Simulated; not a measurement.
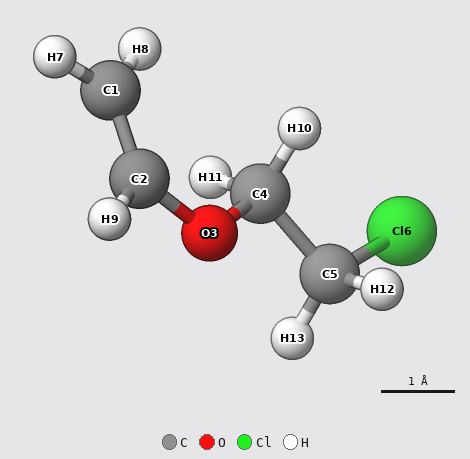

*The structure (ball-and-stick view, seen at a tilt; atoms are numbered from 1 in the order of the input).*

Bond lengths as drawn: C–C 1.31 to 1.52 Å, C–Cl 1.89 Å, C–H 1.07 to 1.08 Å and C–O 1.38 to 1.44 Å.

**Run report: C4H7ClO, frequency calculation**

- system: C4H7ClO (2-chloroethyl vinyl ether)
- method: HF/3-21G, RHF

The geometry was optimised with HF/3-21G. Figures and captions count atoms from 1; the log counts them from 0 in places.

The input
```yaml
crystal:
  periodic: [false, false, false]
  atoms:
    - {symbol: C, position_ang: [2.222802, -0.205796, 0.568736]}
    - {symbol: C, position_ang: [1.558889, 0.785924, 0.018239]}
    - {symbol: O, position_ang: [0.219349, 0.830185, -0.291914]}
    - {symbol: C, position_ang: [-0.615412, -0.304964, -0.009423]}
    - {symbol: C, position_ang: [-1.986079, 0.130229, -0.486196]}
    - {symbol: Cl, position_ang: [-3.196385, -1.288055, -0.169720]}
    - {symbol: H, position_ang: [3.271487, -0.099170, 0.753796]}
    - {symbol: H, position_ang: [1.773444, -1.135812, 0.851288]}
    - {symbol: H, position_ang: [2.024608, 1.708717, -0.257736]}
    - {symbol: H, position_ang: [-0.626057, -0.521798, 1.049257]}
    - {symbol: H, position_ang: [-0.277214, -1.176657, -0.551373]}
    - {symbol: H, position_ang: [-2.360468, 0.968508, 0.068925]}
    - {symbol: H, position_ang: [-2.008974, 0.308677, -1.543869]}
basis:
  gaussian: {orbitals: 3-21G.json}
hamiltonian: {xc: hf}
phonons: {temperatures: {t_min: 298.15, t_max: 298.15, t_step: 1}}
```

Machine: 1 thread of Arm Neoverse V2, 112 GiB of memory available, shared host.

Launch command:
```bash
dft run input.yaml --threads 1 --pin off --max-ram 2610MiB --events-out events.jsonl --progress --plain --runs-dir runs
```

Log
```
Functional definition: HF
  name "HF"
  exchange = exact_x
  correlation = 0
957 factors; integrals over basis functions are off by at most 5.7e-4 eV
mean field evaluation 1: about -18675.4518 eV, gradient 2.7e1 eV
mean field evaluation 2: about -18675.8179 eV, gradient 2.7e1 eV
mean field evaluation 4: about -18677.7724 eV, gradient 2.8e0 eV
mean field evaluation 8: about -18677.7993 eV, gradient 1.4e-1 eV
mean field -18677.79948050 eV, -686.3964706410 hartree, gradient 3.3e-5 eV, S^2 0.000000; 0 other end points of the search recorded, 0 dependent functions left out
the calculation of the forces begins
reference -18677.79948050 eV, -686.3964706410 hartree; 28, 28 occupied and 44, 44 virtual orbitals, 957 factors
these checks for a lower state are left out or cut short: stability, starts, cluster_reference, orbital_swaps, neighbouring_geometries, increment
957 factors; integrals over basis functions are off by at most 5.7e-4 eV
mean field evaluation 16: about -18677.7992 eV, gradient 1.7e-3 eV
mean field -18677.79924162 eV, -686.3964618624 hartree, gradient 2.7e-6 eV, S^2 0.000000; 0 other end points of the search recorded, 0 dependent functions left out
[... from here on the field's lines of each further geometry are left out, up to the last ...]
the calculation of the forces begins
reference -18677.79936007 eV, -686.3964662153 hartree; 28, 28 occupied and 44, 44 virtual orbitals, 957 factors
these checks for a lower state are left out or cut short: stability, starts, cluster_reference, orbital_swaps, neighbouring_geometries, increment
957 factors; integrals over basis functions are off by at most 5.7e-4 eV
mean field -18677.79936234 eV, -686.3964662990 hartree, gradient 2.7e-6 eV, S^2 0.000000; 0 other end points of the search recorded, 0 dependent functions left out
the calculation of the forces begins
reference -18677.79936234 eV, -686.3964662990 hartree; 28, 28 occupied and 44, 44 virtual orbitals, 957 factors
Total energy: -18677.79948050 eV, -686.3964706410 hartree
Atom 0 at     2.222802    -0.205796     0.568736 Å, force    -0.000509     0.000731    -0.000181 eV/Å
Atom 1 at     1.558889     0.785924     0.018239 Å, force     0.001057    -0.000188     0.000490 eV/Å
Atom 2 at     0.219349     0.830185    -0.291914 Å, force    -0.001202    -0.000284    -0.000171 eV/Å
Atom 3 at    -0.615412    -0.304964    -0.009423 Å, force     0.000985    -0.000304     0.000252 eV/Å
Atom 4 at    -1.986079     0.130229    -0.486196 Å, force    -0.000658     0.000032    -0.000196 eV/Å
Atom 5 at    -3.196385    -1.288055    -0.169720 Å, force     0.000271     0.000260    -0.000045 eV/Å
Atom 6 at     3.271487    -0.099170     0.753796 Å, force     0.000320    -0.000353     0.000100 eV/Å
Atom 7 at     1.773444    -1.135812     0.851288 Å, force    -0.000043    -0.000271    -0.000017 eV/Å
Atom 8 at     2.024608     1.708717    -0.257736 Å, force    -0.000088     0.000244    -0.000240 eV/Å
Atom 9 at    -0.626057    -0.521798     1.049257 Å, force    -0.000123     0.000086     0.000087 eV/Å
Atom 10 at    -0.277214    -1.176657    -0.551373 Å, force    -0.000078     0.000013    -0.000114 eV/Å
Atom 11 at    -2.360468     0.968508     0.068925 Å, force    -0.000027     0.000125     0.000261 eV/Å
Atom 12 at    -2.008974     0.308677    -1.543869 Å, force     0.000094    -0.000091    -0.000227 eV/Å
Dipole moment:     0.438460     0.214967     0.007651 e Å
Vibrations: 87.43 110.90 131.63 225.87 331.09 342.51 642.26 728.81 781.61 887.93 987.43 1058.80 1115.72 1128.08 1152.41 1155.06 1317.20 1336.09 1387.91 1440.29 1486.70 1548.25 1609.77 1640.14 1697.90 1842.52 3237.05 3286.05 3330.01 3352.96 3394.57 3409.95 3432.67 cm⁻¹, zero-point energy 3.075896 eV
```

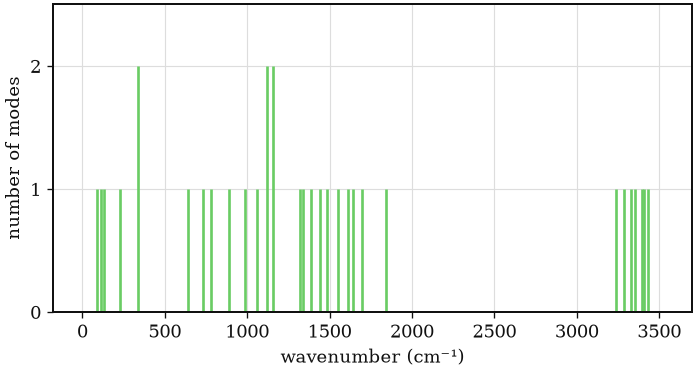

*Harmonic vibrational wavenumbers from the force constants; neighbouring modes closer than 15 cm⁻¹ are counted in one stick.*

33 modes from 87 to 3433 cm⁻¹, none imaginary.

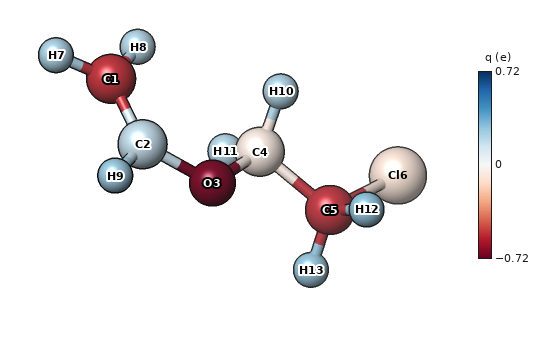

*Mulliken charges, as the colour of each atom (ball-and-stick view, seen at a tilt; atoms are numbered from 1 in the order of the input).*

By element: C −0.54 to +0.17, O −0.69, Cl −0.10 and H +0.22 to +0.29 e.

Key numbers

- outcome: converged
- total energy: −686.396471 hartree
- basis functions: 72
- largest force: 0.001 eV/Å
- zero-point energy: 0.113037 hartree
- dipole moment: 2.35 D
- wavenumbers, lowest and highest: 87 and 3433 cm⁻¹
- wall time: 77 s
- peak memory: 0.14 GiB
